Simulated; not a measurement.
## RbGdS2: geometry relaxation (part 1 of 4)

RbGdS2 (disordered cell, 16 atoms in the cell), computed with DFT PBE, scalar-relativistic, plane waves, PAW, spin-polarised.

It belongs to a series of runs on one base structure; here: the quenched cell relaxed, volume free. Figures and captions count atoms from 1; the log counts them from 0 in places.

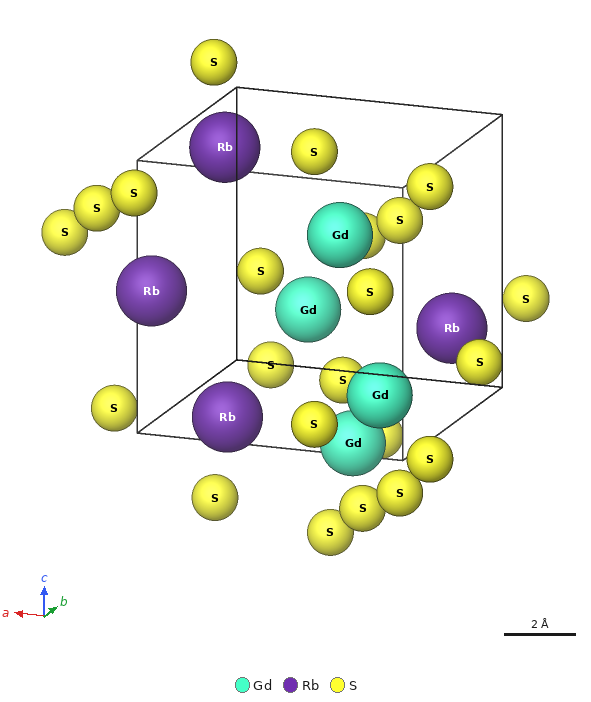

*The structure as given in the input (spheres-only view of the cell of the calculation, seen at an oblique angle; bonded neighbours outside the cell are drawn too). An atom can appear more than once, as a periodic image.*

The input:
```yaml
crystal:
  lattice:
    - [8.0503412809, 0.0, 0.0]
    - [0.0, 8.0503412809, 0.0]
    - [0.0, 0.0, 8.0503412809]
  atoms:
    - { symbol: Gd, position: [0.3506129523, 0.7034144379, 0.0149823596], spin: 7.59 }
    - { symbol: Gd, position: [0.2211373587, 0.0881381487, 0.01765338], spin: 7.59 }
    - { symbol: Gd, position: [0.5066937653, 0.7203514936, 0.5826424811], spin: 7.59 }
    - { symbol: Gd, position: [0.4419375246, 0.2285528477, 0.4479377353], spin: 7.59 }
    - { symbol: Rb, position: [0.9681716546, 0.0583540927, 0.5092549252] }
    - { symbol: Rb, position: [0.0114769985, 0.5232396984, 0.3436911366] }
    - { symbol: Rb, position: [0.8558986668, 0.4955423586, 0.9298580318] }
    - { symbol: Rb, position: [0.6893218189, 0.0769808916, 0.0697046071] }
    - { symbol: S, position: [0.470616807, 0.9282139334, 0.3228168961] }
    - { symbol: S, position: [0.2528277182, 0.2698448602, 0.7267437049] }
    - { symbol: S, position: [0.2254733337, 0.5706816209, 0.7046743929] }
    - { symbol: S, position: [0.2377449493, 0.906810953, 0.7374495321] }
    - { symbol: S, position: [0.0290253126, 0.8478192463, 0.1295118366] }
    - { symbol: S, position: [0.6926387728, 0.4190580284, 0.5125293274] }
    - { symbol: S, position: [0.3606067426, 0.3576106522, 0.1625989148] }
    - { symbol: S, position: [0.6288648625, 0.7904787004, 0.8573121109] }
basis:
  ecutwfc: 420
kpoints:
  mp_grid: { grid: [1, 1, 1] }
hamiltonian:
  xc: pbe
scf:
  occupations: { method: gaussian, width: 0.05 }
  lower_state_search: "off"
output:
  forces: true
  stress: true
  eigenvalues: true
  populations: true
  hubbard: { sites: [{ species: Gd, l: f }] }
magnetization:
  spin_polarized: true
relax:
  adjacent_minimum: "off"
  f_tol: 0.05
  max_steps: 45
  cell: { stress_tol: 0.3, fix: [shape] }
```

Launch command:
```bash
dft run input.yaml --threads 8 --pin off --max-ram 14336MiB --backend cpu --events-out ev --progress --plain --runs-dir out
```

Output:
```
Gd: projections on atomic orbitals take those of the free atom [Kr 4d10] 4f7 5s2 5p6 5d1 6s2, of charge +0.00 (hamiltonian.pseudopotentials.projection_atoms); the dataset's partial waves leave at most 2.5e-4 of an orbital's norm unspanned inside its sphere
Engine: dft, x86_64-unknown-linux-gnu
Pseudopotentials: kind: paw
Pseudopotential: Gd, paw, valence charge 18, recommended cutoff 420 eV (normal), Gd.paw
Pseudopotential: Rb, paw, valence charge 9, recommended cutoff 420 eV (normal), Rb.paw
Pseudopotential: S, paw, valence charge 6, recommended cutoff 420 eV (normal), S.paw
Functional definition: PBE
  parameter kappa = 0.804
  parameter beta = 0.06672455060314922
  exchange = pbe_x(kappa = kappa, mu = beta*pi^2/3)
  correlation = pbe_c(beta = beta)
Crystal: 16 atoms, lattice volume = 521.726 Å³
Basis set: ecut = 420 eV, 10131 PW (Γ), exchange–correlation on 108×108×108 points (8 copies of the dense FFT grid, shifted against one another)
Bands: 112, of which v1, the nominal top of the filled ones, is band 78 counted from 1 (77 counted from 0)
Symmetry: 1 space group operations
Space group: P1 (ITA 1), of the structure as read, at distance tolerance 8.1e-5 Å
Magnetic group: BNS 1.1 (UNI 1), of the structure as read, at distance tolerance 8.1e-5 Å
k-points: 1
Non-local potential: Gd, projectors of the file, l = 0: 3, l = 1: 2, l = 2: 2, l = 3: 3
Non-local potential: Rb, projectors of the file, l = 0: 3, l = 1: 2, l = 2: 2
Non-local potential: S, projectors of the file, l = 0: 2, l = 1: 2, l = 2: 2
PAW form: soft (Blöchl's): semilocal exchange-correlation on the pseudo side does not see the compensation charge
PAW one-centre angular grid: Gd, 590 points (default); XC on 64 Gauss nodes
PAW one-centre angular grid: Rb, 110 points (default); XC on 64 Gauss nodes
PAW one-centre angular grid: S, 110 points (default); XC on 64 Gauss nodes
Initial density: superposition of atomic densities (chi_scale 0.1, normalization cell, long waves kept (reshape's long-wave potential 0.15 eV rms))
Starting moments: Σ|m| = 30.36 μB on 4 of 16 sites
Initial wavefunctions: pseudopotential atomic-orbital guess
Functional: x = pbe(κ = 0.804, μ = 0.2195149727645171), c = pbe(β = 0.06672455060314922)
SCF iter   1: F=—  HF=-57634.228888 eV  |F-HF|=—  |Δ(HF+E_count)|=         —  Δρ=2.00e-1 (↑1.20e-1 ↓2.00e-1)  dr2=4.84e2  dr2_m=5.80e1  M=20.391 μB ∫|m|=21.117 μB  β_m=0.03  ethr=3.10e-3  ⟨swp⟩=7.5  Hψ=921  notcnv=0
Mixer restart at iter 1: flushing history
preconditioner: auto → Resta (q_TF=auto, 2.231 Å⁻¹)  ε∞=6.2  [insulator: Δε(μ)=0.068 eV  Ē_g=7.677 eV  σ=0.050 eV  W_gap=0.59  n_scr=92 (ndim 8)  ℏωp=17.5 eV  f_vac=0.010  D(μ)=44.43/eV (n_scr^D=514)  ε∞_Penn≈6.2]
spin=Collinear: Resta preconditioning applied to the charge; magnetization (m = ρ↑ − ρ↓) channel mixes plain (no charge-response kernel on spin).
SCF iter   2: F=—  HF=-57630.717389 eV  |F-HF|=—  |Δ(HF+E_count)|=    3.51e0  Δρ=1.13e-1 (↑1.13e-1 ↓1.01e-1)  dr2=8.17e1  dr2_m=4.38e1  M=25.867 μB ∫|m|=26.529 μB  β_m=0.04  ethr=3.10e-3  ⟨swp⟩=3.5  Hψ=440  notcnv=0  defer=32
Mixer restart at iter 2: flushing history
preconditioner: auto → Kerker (q_TF=auto, 2.231 Å⁻¹)  [metal: Δε(μ)=0.019 eV  Ē_g=7.746 eV  σ=0.050 eV  W_gap=0.21  n_scr=92 (ndim 8)  ℏωp=17.5 eV  f_vac=0.010  D(μ)=66.22/eV (n_scr^D=948)]
spin=Collinear: Kerker preconditioning applied to the charge; magnetization (m = ρ↑ − ρ↓) channel mixes plain (no charge-response kernel on spin).
SCF iter   3: F=—  HF=-57630.124646 eV  |F-HF|=—  |Δ(HF+E_count)|=   5.93e-1  Δρ=1.08e-1 (↑1.08e-1 ↓1.03e-1)  dr2=4.04e1  dr2_m=4.73e1  M=26.000 μB ∫|m|=27.099 μB  β_m=0.02  ethr=3.10e-3  ⟨swp⟩=2.5  Hψ=285  notcnv=0  defer=32
Mixer restart at iter 3: flushing history
SCF iter   4: F=—  HF=-57629.884999 eV  |F-HF|=—  |Δ(HF+E_count)|=   2.40e-1  Δρ=1.09e-1 (↑1.06e-1 ↓1.09e-1)  dr2=4.13e1  dr2_m=4.89e1  M=26.003 μB ∫|m|=27.343 μB  β_m=0.10  ethr=3.10e-3  ⟨swp⟩=1.5  Hψ=275  notcnv=0  defer=32
Mixer restart at iter 4: flushing history
SCF iter   5: F=—  HF=-57631.518597 eV  |F-HF|=—  |Δ(HF+E_count)|=    1.63e0  Δρ=1.06e-1 (↑9.45e-2 ↓1.06e-1)  dr2=2.69e1  dr2_m=4.44e1  M=27.285 μB ∫|m|=28.469 μB  β_m=0.02  ethr=3.10e-3  ⟨swp⟩=4.0  Hψ=377  notcnv=0  defer=32
Mixer restart at iter 5: flushing history
SCF iter   6: F=—  HF=-57631.509170 eV  |F-HF|=—  |Δ(HF+E_count)|=   9.43e-3  Δρ=1.03e-1 (↑9.30e-2 ↓1.03e-1)  dr2=1.32e1  dr2_m=4.43e1  M=28.000 μB ∫|m|=29.116 μB  β_m=0.06  ethr=3.10e-3  ⟨swp⟩=2.0  Hψ=292  notcnv=0  defer=27
Mixer restart at iter 6: flushing history
SCF iter   7: F=—  HF=-57631.471264 eV  |F-HF|=—  |Δ(HF+E_count)|=   3.79e-2  Δρ=9.77e-2 (↑8.82e-2 ↓9.77e-2)  dr2=1.16e1  dr2_m=4.01e1  M=28.000 μB ∫|m|=29.104 μB  β_m=0.04  ethr=3.10e-3  ⟨swp⟩=1.5  Hψ=207  notcnv=0  defer=27
Mixer restart at iter 7: flushing history
SCF iter   8: F=—  HF=-57631.436231 eV  |F-HF|=—  |Δ(HF+E_count)|=   3.50e-2  Δρ=9.47e-2 (↑8.51e-2 ↓9.47e-2)  dr2=1.13e1  dr2_m=3.75e1  M=28.000 μB ∫|m|=29.092 μB  β_m=0.06  ethr=3.10e-3  ⟨swp⟩=1.5  Hψ=204  notcnv=0  defer=27
Mixer restart at iter 8: flushing history
SCF iter   9: F=—  HF=-57631.353467 eV  |F-HF|=—  |Δ(HF+E_count)|=   8.28e-2  Δρ=8.98e-2 (↑8.02e-2 ↓8.98e-2)  dr2=1.07e1  dr2_m=3.35e1  M=28.000 μB ∫|m|=29.069 μB  β_m=1.00  ethr=3.10e-3  ⟨swp⟩=1.5  Hψ=235  notcnv=0  defer=27
SCF iter  10: F=—  HF=-57626.158400 eV  |F-HF|=—  |Δ(HF+E_count)|=    5.20e0  Δρ=6.20e-2 (↑1.45e-2 ↓6.20e-2)  dr2=2.90e1  dr2_m=4.97e0  M=26.000 μB ∫|m|=26.593 μB  β_m=0.30  ethr=3.10e-3  ⟨swp⟩=3.0  Hψ=408  notcnv=0  defer=27
SCF iter  11: F=—  HF=-57632.631373 eV  |F-HF|=—  |Δ(HF+E_count)|=    6.47e0  Δρ=3.18e-2 (↑9.99e-3 ↓3.18e-2)  dr2=7.77e0  dr2_m=1.48e0  M=28.000 μB ∫|m|=28.578 μB  β_m=0.30  ethr=3.10e-3  ⟨swp⟩=4.0  Hψ=510  notcnv=0  defer=27
SCF iter  12: F=—  HF=-57635.766104 eV  |F-HF|=—  |Δ(HF+E_count)|=    3.13e0  Δρ=3.80e-2 (↑9.16e-3 ↓3.80e-2)  dr2=1.15e1  dr2_m=1.54e0  M=28.000 μB ∫|m|=28.455 μB  β_m=0.30  ethr=3.10e-3  ⟨swp⟩=4.5  Hψ=470  notcnv=0  defer=27
SCF iter  13: F=—  HF=-57636.673520 eV  |F-HF|=—  |Δ(HF+E_count)|=   9.07e-1  Δρ=3.57e-2 (↑9.53e-3 ↓3.57e-2)  dr2=1.08e1  dr2_m=1.49e0  M=28.000 μB ∫|m|=28.511 μB  β_m=0.30  ethr=3.10e-3  ⟨swp⟩=2.5  Hψ=364  notcnv=0  defer=28
SCF iter  14: F=—  HF=-57637.010236 eV  |F-HF|=—  |Δ(HF+E_count)|=   3.37e-1  Δρ=2.35e-2 (↑1.08e-2 ↓2.35e-2)  dr2=3.77e0  dr2_m=1.05e0  M=28.000 μB ∫|m|=28.859 μB  β_m=1.00  ethr=3.10e-3  ⟨swp⟩=1.5  Hψ=290  notcnv=0  defer=28
SCF iter  15: F=—  HF=-57636.792795 eV  |F-HF|=—  |Δ(HF+E_count)|=   2.17e-1  Δρ=1.04e-2 (↑9.16e-3 ↓1.04e-2)  dr2=3.28e0  dr2_m=4.49e-3  M=28.000 μB ∫|m|=28.789 μB  β_m=0.30  ethr=2.42e-3  ⟨swp⟩=2.5  Hψ=271  notcnv=0  defer=27
Mixer restart at iter 15: flushing history
spin-set hold released at iteration 15 (site moments' squared step at or under half its running peak, from the soft ceiling on): the magnetisation degrees of freedom join the quasi-Newton model from the next iteration; the mixer history was flushed
SCF iter  16: F=—  HF=-57636.715742 eV  |F-HF|=—  |Δ(HF+E_count)|=   7.71e-2  Δρ=4.32e-3 (↑4.32e-3 ↓4.24e-3)  dr2=1.05e0  dr2_m=2.48e-3  M=28.000 μB ∫|m|=28.640 μB  β_m=0.52  ethr=2.10e-3  ⟨swp⟩=3.0  Hψ=350  notcnv=0  defer=31
SCF iter  17: F=—  HF=-57637.009255 eV  |F-HF|=—  |Δ(HF+E_count)|=   2.94e-1  Δρ=4.43e-3 (↑3.82e-3 ↓4.43e-3)  dr2=7.19e-1  dr2_m=3.88e-3  M=28.000 μB ∫|m|=28.737 μB  β_m=0.50  ethr=6.70e-4  ⟨swp⟩=2.5  Hψ=385  notcnv=0  defer=31
SCF iter  18: F=—  HF=-57636.990554 eV  |F-HF|=—  |Δ(HF+E_count)|=   1.87e-2  Δρ=1.76e-2 (↑1.30e-3 ↓1.76e-2)  dr2=2.07e0  dr2_m=3.95e-1  M=28.000 μB ∫|m|=28.372 μB  β_m=0.53  ethr=4.61e-4  ⟨swp⟩=3.0  Hψ=383  notcnv=0  defer=31  recentre
SCF iter  19: F=—  HF=-57636.951065 eV  |F-HF|=—  |Δ(HF+E_count)|=   3.95e-2  Δρ=3.11e-3 (↑1.69e-3 ↓3.11e-3)  dr2=1.66e-1  dr2_m=1.76e-2  M=28.000 μB ∫|m|=28.513 μB  β_m=0.54  ethr=4.61e-4  ⟨swp⟩=1.5  Hψ=285  notcnv=0  defer=31
SCF iter  20: F=—  HF=-57636.984870 eV  |F-HF|=—  |Δ(HF+E_count)|=   3.38e-2  Δρ=1.64e-2 (↑1.08e-3 ↓1.64e-2)  dr2=1.87e0  dr2_m=3.31e-1  M=28.000 μB ∫|m|=28.401 μB  β_m=0.64  ethr=1.06e-4  ⟨swp⟩=2.5  Hψ=300  notcnv=0  defer=31  recentre
SCF iter  21: F=—  HF=-57636.962018 eV  |F-HF|=—  |Δ(HF+E_count)|=   2.29e-2  Δρ=7.59e-3 (↑8.66e-4 ↓7.59e-3)  dr2=4.67e-1  dr2_m=6.54e-2  M=28.000 μB ∫|m|=28.470 μB  β_m=0.54  ethr=1.06e-4  ⟨swp⟩=3.0  Hψ=405  notcnv=0  defer=31
SCF iter  22: F=—  HF=-57636.942663 eV  |F-HF|=—  |Δ(HF+E_count)|=   1.94e-2  Δρ=3.25e-3 (↑4.06e-4 ↓3.25e-3)  dr2=9.09e-2  dr2_m=1.15e-2  M=28.000 μB ∫|m|=28.511 μB  β_m=0.42  ethr=1.06e-4  ⟨swp⟩=2.5  Hψ=311  notcnv=0  defer=31
SCF iter  23: F=—  HF=-57636.937775 eV  |F-HF|=—  |Δ(HF+E_count)|=   4.89e-3  Δρ=1.00e-3 (↑3.42e-4 ↓1.00e-3)  dr2=1.47e-2  dr2_m=1.15e-3  M=28.000 μB ∫|m|=28.534 μB  β_m=0.49  ethr=5.83e-5  ⟨swp⟩=2.0  Hψ=235  notcnv=0  defer=31
SCF iter  24: F=—  HF=-57636.938789 eV  |F-HF|=—  |Δ(HF+E_count)|=   1.01e-3  Δρ=1.39e-3 (↑2.60e-4 ↓1.39e-3)  dr2=1.59e-2  dr2_m=2.25e-3  M=28.000 μB ∫|m|=28.541 μB  β_m=0.45  ethr=9.44e-6  ⟨swp⟩=2.0  Hψ=280  notcnv=0  defer=31
SCF iter  25: F=—  HF=-57636.938829 eV  |F-HF|=—  |Δ(HF+E_count)|=   4.01e-5  Δρ=1.35e-3 (↑1.87e-4 ↓1.35e-3)  dr2=1.53e-2  dr2_m=2.15e-3  M=28.000 μB ∫|m|=28.550 μB  β_m=0.42  ethr=9.44e-6  ⟨swp⟩=2.0  Hψ=240  notcnv=0  defer=31
SCF iter  26: F=—  HF=-57636.938849 eV  |F-HF|=—  |Δ(HF+E_count)|=   2.04e-5  Δρ=1.27e-3 (↑9.01e-5 ↓1.27e-3)  dr2=1.13e-2  dr2_m=1.98e-3  M=28.000 μB ∫|m|=28.560 μB  β_m=0.71  ethr=9.44e-6  ⟨swp⟩=1.5  Hψ=220  notcnv=0  defer=31
SCF iter  27: F=—  HF=-57636.938728 eV  |F-HF|=—  |Δ(HF+E_count)|=   1.21e-4  Δρ=7.43e-4 (↑7.86e-5 ↓7.43e-4)  dr2=4.78e-3  dr2_m=5.94e-4  M=28.000 μB ∫|m|=28.551 μB  β_m=0.75  ethr=7.24e-6  ⟨swp⟩=2.5  Hψ=266  notcnv=0  defer=27
SCF iter  28: F=—  HF=-57636.938657 eV  |F-HF|=—  |Δ(HF+E_count)|=   7.10e-5  Δρ=3.47e-4 (↑5.98e-5 ↓3.47e-4)  dr2=1.04e-3  dr2_m=1.08e-4  M=28.000 μB ∫|m|=28.558 μB  β_m=0.62  ethr=3.07e-6  ⟨swp⟩=2.0  Hψ=244  notcnv=0  defer=27
SCF iter  29: F=—  HF=-57636.938796 eV  |F-HF|=—  |Δ(HF+E_count)|=   1.39e-4  Δρ=1.01e-3 (↑4.82e-5 ↓1.01e-3)  dr2=7.75e-3  dr2_m=1.14e-3  M=28.000 μB ∫|m|=28.537 μB  β_m=0.42  ethr=6.66e-7  ⟨swp⟩=2.0  Hψ=379  notcnv=0  defer=27  recentre
SCF iter  30: F=—  HF=-57636.938529 eV  |F-HF|=—  |Δ(HF+E_count)|=   2.67e-4  Δρ=1.15e-4 (↑2.48e-5 ↓1.15e-4)  dr2=1.52e-4  dr2_m=1.27e-5  M=28.000 μB ∫|m|=28.550 μB  β_m=0.71  ethr=6.66e-7  ⟨swp⟩=2.0  Hψ=264  notcnv=0  defer=27
SCF iter  31: F=—  HF=-57636.938518 eV  |F-HF|=—  |Δ(HF+E_count)|=   1.15e-5  Δρ=1.01e-4 (↑1.64e-5 ↓1.01e-4)  dr2=1.06e-4  dr2_m=1.01e-5  M=28.000 μB ∫|m|=28.548 μB  β_m=0.70  ethr=9.71e-8  ⟨swp⟩=2.5  Hψ=288  notcnv=0  defer=27
SCF iter  32: F=—  HF=-57636.938524 eV  |F-HF|=—  |Δ(HF+E_count)|=   5.90e-6  Δρ=1.20e-4 (↑1.61e-5 ↓1.20e-4)  dr2=1.24e-4  dr2_m=1.39e-5  M=28.000 μB ∫|m|=28.549 μB  β_m=0.46  ethr=6.83e-8  ⟨swp⟩=2.0  Hψ=248  notcnv=0  defer=27
SCF iter  33: F=—  HF=-57636.938494 eV  |F-HF|=—  |Δ(HF+E_count)|=   2.94e-5  Δρ=4.11e-5 (↑8.26e-6 ↓4.11e-5)  dr2=1.80e-5  dr2_m=1.58e-6  M=28.000 μB ∫|m|=28.549 μB  β_m=0.53  ethr=6.83e-8  ⟨swp⟩=1.5  Hψ=238  notcnv=0  defer=27
SCF iter  34: F=—  HF=-57636.939267 eV  |F-HF|=—  |Δ(HF+E_count)|=   7.72e-4  Δρ=5.95e-5 (↑9.07e-6 ↓5.95e-5)  dr2=3.32e-5  dr2_m=3.33e-6  M=28.000 μB ∫|m|=28.548 μB  β_m=0.53  ethr=1.16e-8  ⟨swp⟩=2.0  Hψ=328  notcnv=0  defer=27
SCF iter  35: F=—  HF=-57636.939264 eV  |F-HF|=—  |Δ(HF+E_count)|=   2.17e-6  Δρ=4.89e-5 (↑3.95e-6 ↓4.89e-5)  dr2=1.85e-5  dr2_m=2.78e-6  M=28.000 μB ∫|m|=28.548 μB  β_m=0.63  ethr=1.16e-8  ⟨swp⟩=2.0  Hψ=238  notcnv=0  defer=27
SCF iter  36: F=—  HF=-57636.939264 eV  |F-HF|=—  |Δ(HF+E_count)|=   1.89e-7  Δρ=1.16e-5 (↑1.80e-6 ↓1.16e-5)  dr2=1.42e-6  dr2_m=1.38e-7  M=28.000 μB ∫|m|=28.548 μB  β_m=0.65  ethr=1.16e-8  ⟨swp⟩=1.0  Hψ=195  notcnv=0  defer=27
SCF iter  37: F=—  HF=-57636.939264 eV  |F-HF|=—  |Δ(HF+E_count)|=   2.61e-8  Δρ=2.36e-6 (↑1.01e-6 ↓2.36e-6)  dr2=1.17e-7  dr2_m=4.62e-9  M=28.000 μB ∫|m|=28.548 μB  β_m=0.82  ethr=9.07e-10  ⟨swp⟩=2.0  Hψ=197  notcnv=0  defer=27
SCF iter  38: F=—  HF=-57636.939264 eV  |F-HF|=—  |Δ(HF+E_count)|=   1.73e-8  Δρ=3.98e-6 (↑5.21e-7 ↓3.98e-6)  dr2=1.40e-7  dr2_m=1.73e-8  M=28.000 μB ∫|m|=28.548 μB  β_m=0.82  ethr=6.41e-11  ⟨swp⟩=14.5  Hψ=1238  notcnv=0
SCF iter  39: F=—  HF=-57636.939264 eV  |F-HF|=—  |Δ(HF+E_count)|=   7.68e-9  Δρ=4.40e-6 (↑3.26e-7 ↓4.40e-6)  dr2=1.55e-7  dr2_m=2.11e-8  M=28.000 μB ∫|m|=28.548 μB  β_m=0.76  ethr=7.51e-11  ⟨swp⟩=2.0  Hψ=245  notcnv=0
SCF iter  40: F=-57636.939264 eV  HF=-57636.939264 eV  |F-HF|=5.35e-8  |Δ(HF+E_count)|=   3.90e-9  Δρ=2.45e-6 (↑2.15e-7 ↓2.45e-6)  dr2=5.05e-8  dr2_m=6.43e-9  M=28.000 μB ∫|m|=28.548 μB  ethr=6.41e-11  ⟨swp⟩=2.0  Hψ=567  notcnv=0
SCF 1 converged in 40 iterations: F = -57636.939264 eV  dr2 = 5.05e-8
```

The PBE cell relaxation behind this (16 atoms in its input) needed 76 s of wall time on 8 threads of Intel Xeon at 2.6 GHz (Ice Lake), with a peak memory of 0.85 GiB. The host was shared, and the program was a development build.
